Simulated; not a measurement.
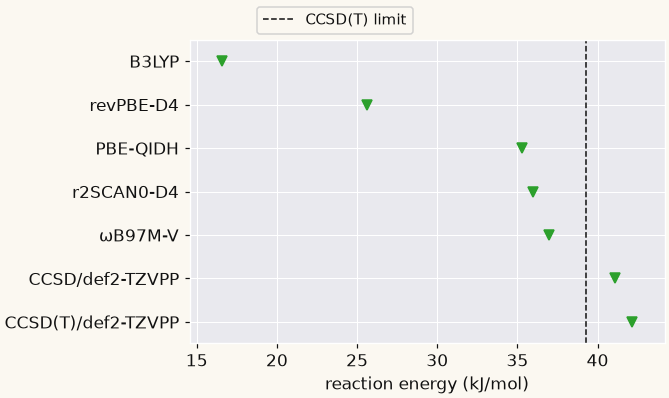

Electronic reaction energy of C₂Br₂ClF₃ (FC(F)(Br)C(F)(Cl)Br) + HCl (Cl) → CBrCl₂F (FC(Cl)(Cl)Br) + CHBrF₂ (FC(F)Br) (SMILES in brackets) at several levels (functionals in def2-TZVPP unless a basis is named), isolated molecules at PBE0-D4 triple-zeta geometries, minima by their frequencies, no zero-point or thermal terms. The line is frozen-core CCSD(T) at the basis limit (MP2 extrapolated from triple and quadruple zeta, plus CCSD(T) less MP2 in a smaller set). PBE-QIDH holds a correlation term that converges slowly with the basis, so part of the distance to the limit is basis error. No dispersion term is added to B3LYP and PBE-QIDH. The distance of CCSD/def2-TZVPP and CCSD(T)/def2-TZVPP to the limit includes basis error.

What range do the values span, the line included?

Answer. From 16.6 kJ/mol (B3LYP) to 42.1 kJ/mol (CCSD(T)/def2-TZVPP).

Give the values.

Answer.
```tsv
level	kJ/mol	less CCSD(T) limit
B3LYP	16.6	−22.7
revPBE-D4	25.6	−13.7
PBE-QIDH	35.3	−4.0
r2SCAN0-D4	35.9	−3.3
ωB97M-V	37.0	−2.3
CCSD/def2-TZVPP	41.1	1.8
CCSD(T)/def2-TZVPP	42.1	2.8
CCSD(T) limit	39.3	0.0
```

Known limits of this run: no scalar relativity up to krypton; outer-core shells are correlated without core-valence functions, which makes the correlated values less sure; one conformer of each flexible molecule.
